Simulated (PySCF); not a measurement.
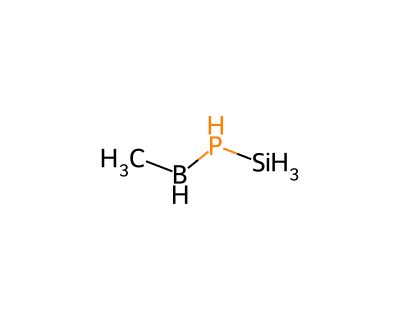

Give its SMILES.

CBP[SiH3]

Give the formula, hydrogens included.

CH8BPSi.

An optimisation with PBE0-D3(BJ)/def2-SVP gave a structure of which point group?

C1. Other conformers may differ.

The parts below concern this one geometry. Atoms keep their numbers from picture to picture. The computed structure is the end point of a PBE0-D3(BJ)/def2-SVP optimisation. No frequency run is at hand to confirm it as a minimum.

Dipole moment

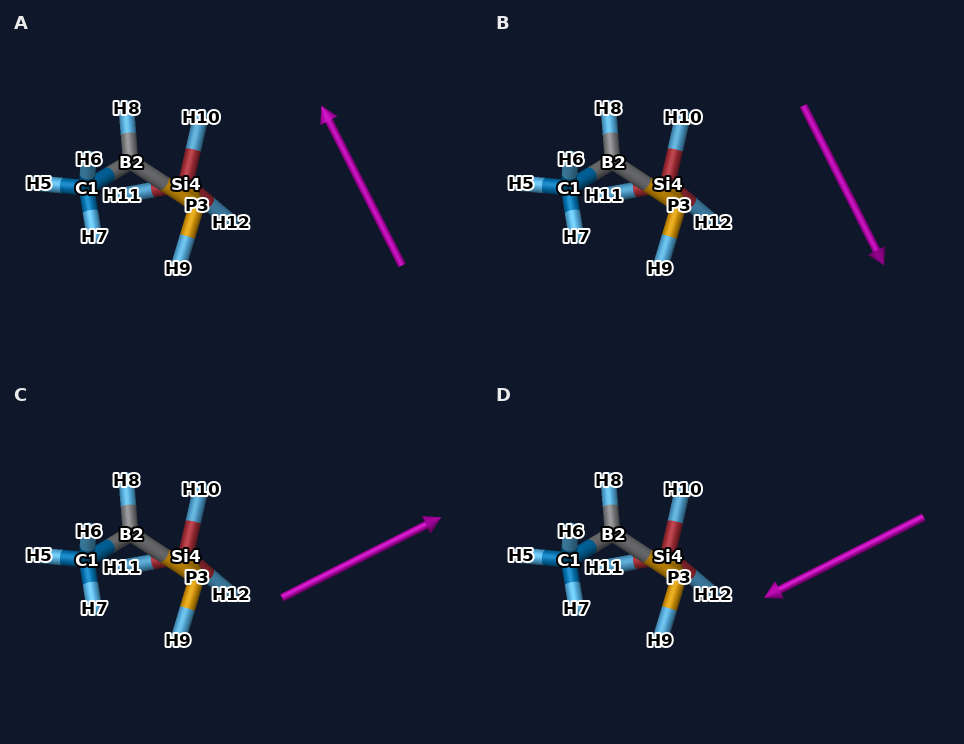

The same molecule four times, each with an arrow. No frequency run is at hand to confirm it as a minimum. Level of theory: CAM-B3LYP/def2-SVPD, gas phase (PySCF 2.14.0).

Which arrow points along the dipole moment, from the negative to the positive end?

D. The dipole moment is 0.91 D; it points from the side of H10 to the side of H5 (the outermost atoms at the two ends).

Bond orders

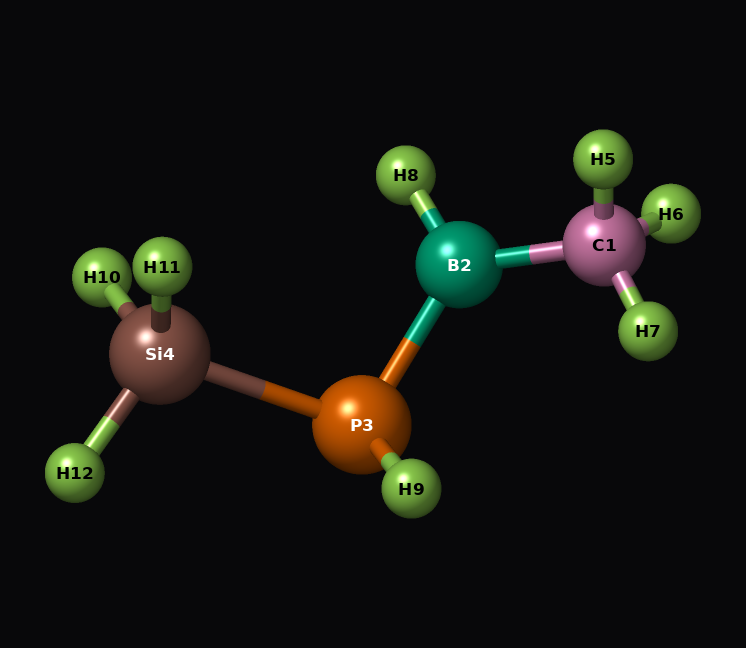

Every bond is drawn as one stick. No frequency run is at hand to confirm it as a minimum. Computed with PBE0/pcSseg-1 in chloroform (IEF-PCM) (PySCF 2.14.0).

List the Mayer bond orders of C1–B2, C1–H5, C1–H6, C1–H7, B2–P3, B2–H8, P3–Si4, P3–H9, Si4–H10, Si4–H11, Si4–H12.

| bond | Mayer order | length (Å) |
| --- | --- | --- |
| C1–B2 | 1.08 | 1.562 |
| C1–H5 | 0.94 | 1.106 |
| C1–H6 | 0.94 | 1.104 |
| C1–H7 | 0.96 | 1.099 |
| B2–P3 | 1.15 | 1.879 |
| B2–H8 | 0.95 | 1.213 |
| P3–Si4 | 0.93 | 2.245 |
| P3–H9 | 0.92 | 1.424 |
| Si4–H10 | 0.93 | 1.492 |
| Si4–H11 | 0.92 | 1.495 |
| Si4–H12 | 0.94 | 1.493 |

Excitation

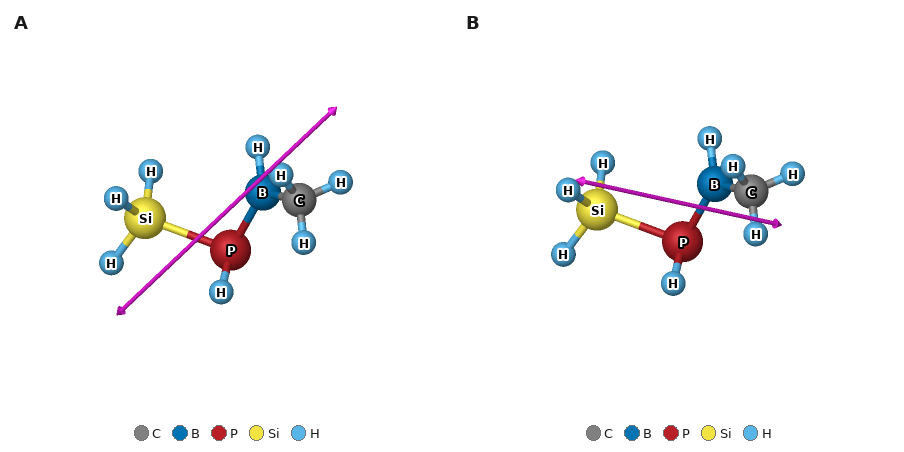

The double arrows show the directions of two transition dipoles from the ground state (lengths mean nothing). No frequency run is at hand to confirm it as a minimum. Level of theory: TDDFT CAM-B3LYP/def2-SVPD, vertical, gas phase, core orbitals frozen in the response (PySCF 2.14.0).

One belongs to singlet state 1 and one to singlet state 4. Which is which?

A: state 1, 4.94 eV (251 nm), oscillator strength 0.069, mainly HOMO → LUMO (weight 0.88).
B: state 4, 6.45 eV (192 nm), oscillator strength 0.053, mainly HOMO → LUMO+1 (weight 0.67).

Wall times with 12 atoms in the input: PBE0/pcSseg-1 NMR shielding, 14 s; TDDFT CAM-B3LYP/def2-SVPD, 20 s; PBE0-D3(BJ)/def2-SVP geometry optimisation, 25 s. They ran on one thread of Intel Xeon Platinum 8175M. This isn't a like-for-like benchmark. The hosts were shared with other jobs, which can slow a run.
